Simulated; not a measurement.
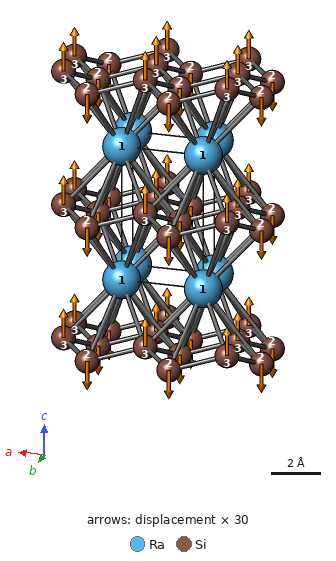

This is a relaxation of a crystal of RaSi2 (built on the BaSi2-type type). The starting structure is drawn; orange arrows show the displacements (the part carried along by the change of the cell is left out), 30 times their true length.

Style: ball-and-stick. Shown: the cell of the calculation, from a free direction.

All numbers below come from DFT PBE, scalar-relativistic, plane waves, PAW.

Input file:
```yaml
crystal:
  lattice:
    - [4.1330452735, -1.0e-10, 0.0]
    - [-2.0665226367, 3.5793222019, 0.0]
    - [0.0, 0.0, 5.507007957]
  atoms:
    - { symbol: Ra, position: [0.0, 0.0, 0.0] }
    - { symbol: Si, position: [0.3333333333, 0.6666666667, 0.4430491521] }
    - { symbol: Si, position: [0.6666666667, 0.3333333333, 0.5569508479] }
basis:
  ecutwfc: 600
  ecutrho_ratio: 5
kpoints:
  mp_grid: { grid: [10, 10, 6] }
hamiltonian:
  xc: pbe
scf:
  occupations: { method: gaussian, width: 0.05 }
output:
  forces: true
  stress: true
  eigenvalues: true
relax:
  f_tol: 0.01
  max_steps: 40
  cell: { stress_tol: 0.1, fix: [volume] }
```

Command:
```bash
dft run input.yaml --threads 2 --pin off --max-ram 3072MiB --backend cpu --events-out ev --progress --plain --runs-dir out
```

What happened in the run?

The largest moves relative to the cell, 0.041 Å, are those of Si2 and Si3. Si3 goes along +c. Ra stays in place. The drawn cell changes at constant volume: a = b 4.133 → 4.096 Å (−0.9 %), c 5.507 → 5.607 Å (+1.8 %). Near-neighbour distances that change, for instance: Ra1–Si2 3.886 → 3.950 Å, Ra1–Si2 (another image) 3.413 → 3.401 Å, Si2–Si3 2.467 → 2.472 Å. The space group stays P-3m1 (No. 164). Over 2 accepted moves (3 points after the start) the energy falls by 2.3 meV per atom. The largest force component goes from 0.065 to 0.0063 eV/Å. Pressure: −0.17 GPa at the start and 0.10 GPa at the end. The SCF was repeated once at an unchanged geometry on a basis and grid sized afresh for the cell, which shifted the energy by less than 0.05 meV per atom at most.

Run time: the PBE fixed-volume relaxation behind this (3 atoms in its input) needed 24 s on 2 threads of Arm Neoverse V1, with a peak memory of 0.61 GiB. The host was shared, and the program was a development build.
